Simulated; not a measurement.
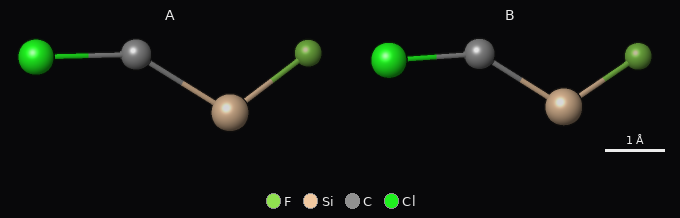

Two geometries of SiCClF, drawn at one scale. One is the start of a relaxation, the other its converged end. A ball-and-stick model, seen at a tilt.

Level of theory: RKS PBE-D4/def2-SVP. (force threshold 0.03 eV/Å; at most 250 steps)

Question: Which of the two is the end point?

Answer: Structure B is the relaxed one. Over 6 accepted moves (7 points after the start) the energy falls by 85.0 kJ/mol. The largest force component goes from 3 to 0.0021 eV/Å. The line search rejected the trial step at point 3 of the run, counted from 0. The Cl atom moves most after the best rigid fit: 0.24 Å. By element the largest moves are Cl 0.24 Å, F 0.19 Å, Si 0.15 Å, C 0.06 Å. Among the contacts that change: C–Si 1.925 → 1.736 Å, C–Cl 1.819 → 1.654 Å, F–Si 1.796 → 1.646 Å. Bond angles that change, for instance: Si–C–Cl 147.3° → 144.6°, F–Si–C 114.1° → 116.6°.

Timing: the run behind this (4 atoms in its input) took 6 s of wall time on 2 threads of Arm Neoverse V2. The command was `dft run in.yaml --threads 2 --pin off --events-out ev --progress --plain --max-ram 4352MiB`. The host was shared with other jobs. The program was a development build.
